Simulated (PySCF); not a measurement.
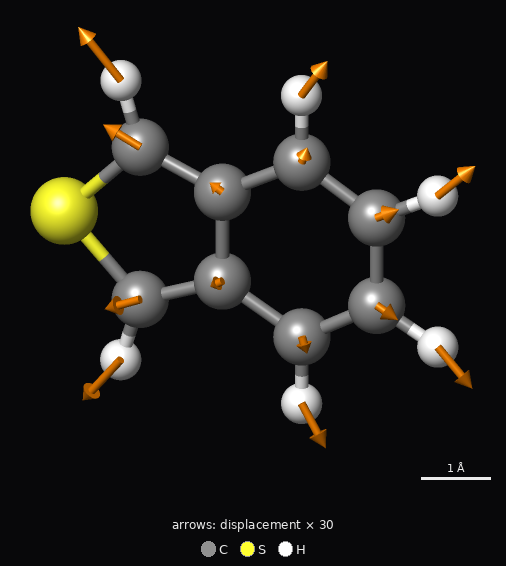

A relaxation of C$_{8}$H$_{6}$S. The starting structure is drawn; orange arrows show the displacements, magnified 30 times. The two geometries are superimposed by the best rigid fit.

A ball-and-stick model, seen at a tilt.

The start comes from GFN2-xTB.

Computed with PBE0-D3(BJ)/def2-SVP geometry optimisation, gas phase in PySCF 2.14.0, density-fitted response routines. 

Which element moves most?

Answer. Hydrogen: up to 0.034 Å, against 0.021 Å for carbon.

What happened in the run?

Answer. The energy falls by 1.18 kcal/mol in 4 geometry steps. The largest force component goes from 0.67 to 0.0049 eV/Å. The largest moves after the best rigid fit, 0.034 Å, are those of H atoms. By element the largest moves are H 0.034 Å, C 0.021 Å, S 0.001 Å. Near-neighbour distances that change, for instance: C–H 1.071 → 1.089 Å, C–C 1.375 → 1.389 Å, C–C 1.417 → 1.427 Å, C–C 1.360 → 1.368 Å.

The PBE0-D3(BJ)/def2-SVP geometry optimisation behind this (15 atoms in its input) needed 40 s of wall time on one thread (processor not recorded).
